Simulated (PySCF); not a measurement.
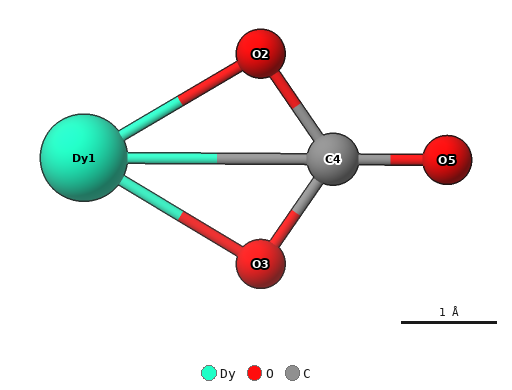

Fig. 1: The structure as given in the input (ball-and-stick view, seen on its broad side; atoms are numbered from 1 in the order of the input). Sticks mark near contacts.

## CDyO$_{3}$: a changed input and its effect

System: CDyO$_{3}$ (Dy(CO3)).
Method of run A: RKS PBE0, Dy lcecp-0-SVP with ECP56, O def2-SVP, C def2-SVP; non-relativistic Hamiltonian with a scalar-relativistic core potential; density fitting (PySCF 2.14.0).

Text and figures count atoms from 1; the logs count them from 0 in places.

### Input, run A
```python
mol = gto.M(atom='''
Dy     0.00000     0.00000    -0.68077
O      1.11244    -0.00000     1.18355
O     -1.11244     0.00000     1.18355
C     -0.00000    -0.00000     1.94566
O     -0.00000    -0.00000     3.15025''',
    basis={'Dy': 'lcecp-0-SVP', 'O': 'def2-SVP', 'C': 'def2-SVP'},
    ecp={'Dy': 'lcecp-0-SVP'},
    charge=0, spin=0)
mf = dft.RKS(mol, xc='PBE0')
mf.grids.atom_grid = (50, 194)  # f atoms: at least (60, 302), unpruned
mf = mf.density_fit()  # Dy AutoAux, O def2-universal-JKFIT, C def2-universal-JKFIT
mf.conv_tol = 1e-08; mf.max_cycle = 55
mf.kernel(dm0)
```

The script is an equivalent of the set-up of the self-consistent field. The run itself was carried out by a driver, which started from the orbitals of the step before it where there was one and computed the further properties.

Command:
```bash
OMP_NUM_THREADS=2 python <driver script>
```

Hardware: 2 threads of AMD EPYC (Zen 3), 32 GiB of memory available, shared host.

### Output (run A)
```
init E= -304.241193857884
  HOMO = -0.0659613099955447  LUMO = -0.0551064391257443  gap/eV = 0.29538
cycle= 1 E= -277.257791729127  delta_E=   27  |g|= 6.65  |ddm|= 6.23
  HOMO = -1.62349934081298  LUMO = -1.48886792530889  gap/eV = 3.66351
cycle= 2 E= -246.06978511593  delta_E= 31.2  |g|= 8.28  |ddm|= 12.4
  HOMO = -0.490119846559026  LUMO = -0.201363051348916  gap/eV = 7.85747
cycle= 3 E= -293.485633985963  delta_E= -47.4  |g|=  1.9  |ddm|= 10.9
  HOMO = -0.122229247465132  LUMO = -0.069459699662954  gap/eV = 1.43593
cycle= 4 E= -291.585212228271  delta_E=  1.9  |g|= 2.84  |ddm|= 4.15
  HOMO = -0.204164524861746  LUMO = -0.107485650268149  gap/eV = 2.63077
cycle= 5 E= -294.16928465419  delta_E= -2.58  |g|= 0.812  |ddm|=  3.2
  HOMO = -0.173418384183222  LUMO = -0.106826792900307  gap/eV = 1.81205
cycle= 6 E= -294.254161755384  delta_E= -0.0849  |g|= 0.51  |ddm|= 1.01
  HOMO = -0.213788918563868  LUMO = -0.08926481350694  gap/eV = 3.38847
cycle= 7 E= -294.302875838905  delta_E= -0.0487  |g|= 0.0511  |ddm|= 0.383
  HOMO = -0.211600723011642  LUMO = -0.0896552135038604  gap/eV = 3.31831
cycle= 8 E= -294.303389528648  delta_E= -0.000514  |g|= 0.0316  |ddm|= 0.0554
  HOMO = -0.210999355144288  LUMO = -0.090593591143886  gap/eV = 3.27641
cycle= 9 E= -294.303560044088  delta_E= -0.000171  |g|= 0.0182  |ddm|= 0.0202
  HOMO = -0.208875856755117  LUMO = -0.0909807547391779  gap/eV = 3.20809
cycle= 10 E= -294.303640925899  delta_E= -8.09e-05  |g|= 0.00271  |ddm|= 0.0187
  HOMO = -0.208507145236307  LUMO = -0.0910581281433736  gap/eV = 3.19595
cycle= 11 E= -294.303642915127  delta_E= -1.99e-06  |g|= 0.000218  |ddm|= 0.00341
  HOMO = -0.208501541720032  LUMO = -0.0910739994846423  gap/eV = 3.19537
cycle= 12 E= -294.303642925465  delta_E= -1.03e-08  |g|= 6.64e-05  |ddm|= 0.000316
  HOMO = -0.208512045923879  LUMO = -0.0910696605734671  gap/eV = 3.19577
cycle= 13 E= -294.303642926713  delta_E= -1.25e-09  |g|= 8.25e-06  |ddm|= 9.81e-05
  HOMO = -0.208514962853819  LUMO = -0.0910686412244139  gap/eV = 3.19588
Extra cycle  E= -294.30364292669  delta_E= 2.22e-11  |g|= 1.43e-05  |ddm|= 2.08e-05
converged SCF energy = -294.30364292669
```

For run B the input was changed thus:
```diff
-Dy     0.00000     0.00000    -0.68077
-O      1.11244    -0.00000     1.18355
-O     -1.11244     0.00000     1.18355
-C     -0.00000    -0.00000     1.94566
-O     -0.00000    -0.00000     3.15025''',
+Dy     0.00000     0.00000     0.00000
+O      1.10000     0.00000     2.36410
+O     -1.10000     0.00000     2.36410
+C      0.00000     0.00000     3.04410
+O      0.00000     0.00000     4.29410''',
```

Predict how the results change.

With the same method and basis, run B lies 38.0 kcal/mol higher. The HOMO goes from −5.67 to −4.22 eV. The LUMO goes from −2.48 to −3.36 eV. The dipole moment goes from 13.41 to 17.77 D. The SCF takes 18 iterations against 13.

### Output (run B)
```
init E= -304.140080958937
  HOMO = -0.0934774046410914  LUMO = -0.0743373767636726  gap/eV = 0.52083
cycle= 1 E= -266.516264000569  delta_E= 37.6  |g|= 7.25  |ddm|= 6.77
  HOMO = -2.40243691148332  LUMO = -2.05204606556017  gap/eV = 9.53462
cycle= 2 E= -241.326560365043  delta_E= 25.2  |g|= 8.11  |ddm|= 12.3
  HOMO = -0.426352783339756  LUMO = -0.121363622563514  gap/eV = 8.29918
cycle= 3 E= -293.326174329776  delta_E=  -52  |g|= 1.98  |ddm|= 10.3
  HOMO = -0.116060100806338  LUMO = -0.104913126641777  gap/eV = 0.30332
cycle= 4 E= -285.128431962691  delta_E=  8.2  |g|= 4.81  |ddm|= 5.27
  HOMO = -0.142110673798083  LUMO = -0.118280761762012  gap/eV = 0.64844
cycle= 5 E= -294.051885607725  delta_E= -8.92  |g|= 1.01  |ddm|= 4.53
  HOMO = -0.0984551717321805  LUMO = -0.0922583167432721  gap/eV = 0.16863
cycle= 6 E= -289.65205375311  delta_E=  4.4  |g|= 2.85  |ddm|= 3.79
  HOMO = -0.147069600370412  LUMO = -0.108425065905713  gap/eV = 1.05157
cycle= 7 E= -293.069589648842  delta_E= -3.42  |g|= 1.63  |ddm|= 2.24
  HOMO = -0.158319084362469  LUMO = -0.115082140508907  gap/eV = 1.17654
cycle= 8 E= -293.185391126176  delta_E= -0.116  |g|= 1.51  |ddm|= 0.181
  HOMO = -0.158683764490474  LUMO = -0.117713249647618  gap/eV = 1.11486
cycle= 9 E= -293.210725167326  delta_E= -0.0253  |g|= 1.48  |ddm|= 0.0421
  HOMO = -0.151048157640269  LUMO = -0.144544814461783  gap/eV = 0.17696
cycle= 10 E= -293.499022528664  delta_E= -0.288  |g|= 1.19  |ddm|= 0.451
  HOMO = -0.160270575897088  LUMO = -0.152878496384844  gap/eV = 0.20115
cycle= 11 E= -294.235213406281  delta_E= -0.736  |g|= 0.186  |ddm|=  2.8
  HOMO = -0.157636075392936  LUMO = -0.121129479029314  gap/eV = 0.99340
cycle= 12 E= -294.242016033882  delta_E= -0.0068  |g|= 0.0513  |ddm|= 0.198
  HOMO = -0.154875010378408  LUMO = -0.124162732954215  gap/eV = 0.83572
cycle= 13 E= -294.242978007927  delta_E= -0.000962  |g|= 0.0245  |ddm|= 0.0874
  HOMO = -0.154516938129358  LUMO = -0.124024946316382  gap/eV = 0.82973
cycle= 14 E= -294.243135165891  delta_E= -0.000157  |g|= 0.00377  |ddm|= 0.0303
  HOMO = -0.15479947576517  LUMO = -0.123520049651464  gap/eV = 0.85116
cycle= 15 E= -294.243138982942  delta_E= -3.82e-06  |g|= 0.00111  |ddm|= 0.00587
  HOMO = -0.154926065189933  LUMO = -0.123538178739892  gap/eV = 0.85411
cycle= 16 E= -294.243139268006  delta_E= -2.85e-07  |g|= 0.000192  |ddm|= 0.00118
  HOMO = -0.154967270342407  LUMO = -0.123520176124821  gap/eV = 0.85572
cycle= 17 E= -294.243139278214  delta_E= -1.02e-08  |g|= 9.86e-05  |ddm|= 0.000341
  HOMO = -0.154980984964695  LUMO = -0.123517439350199  gap/eV = 0.85617
cycle= 18 E= -294.243139281256  delta_E= -3.04e-09  |g|= 2.02e-05  |ddm|= 0.000164
  HOMO = -0.15497398029509  LUMO = -0.123521406803309  gap/eV = 0.85587
Extra cycle  E= -294.243139281057  delta_E= 1.98e-10  |g|= 3.91e-05  |ddm|= 8.86e-05
converged SCF energy = -294.243139281057
```

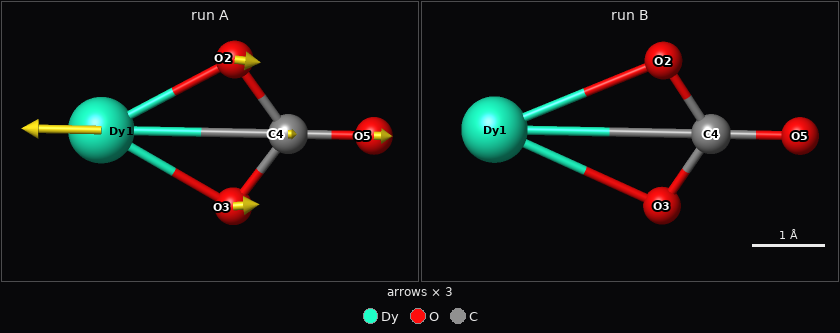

Fig. 2: The two input geometries at one scale (ball-and-stick view, seen at a tilt). The yellow arrows on the first give the shifts of the atoms after the best rigid fit, magnified 3 times. The atom that moves furthest after the best rigid fit is Dy1 (0.38 Å). Largest moves by element: Dy 0.38 Å, O 0.12 Å, C 0.04 Å. Among the contacts that change: Dy1–O2 2.171 → 2.607 Å, Dy1–C4 2.626 → 3.044 Å, O2–C4 1.348 → 1.293 Å, C4–O5 1.205 → 1.250 Å.

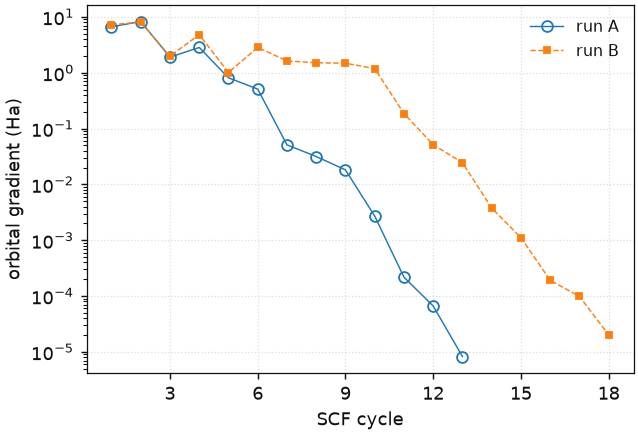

Fig. 3: Convergence of the two runs: orbital gradient against the SCF cycle. Run A takes 13 cycles in all, and run B takes 18.

### The two runs side by side

| quantity | run A | run B |
| --- | --- | --- |
| outcome | converged | converged |
| total energy (hartree) | −294.303643 | −294.243139 |
| HOMO (eV) | −5.67 | −4.22 |
| LUMO (eV) | −2.48 | −3.36 |
| dipole moment (D) | 13.41 | 17.77 |
| SCF iterations | 13 | 18 |
| basis functions | 87 | 87 |
| wall time (shared host) | 1.1 s | 2.7 s |
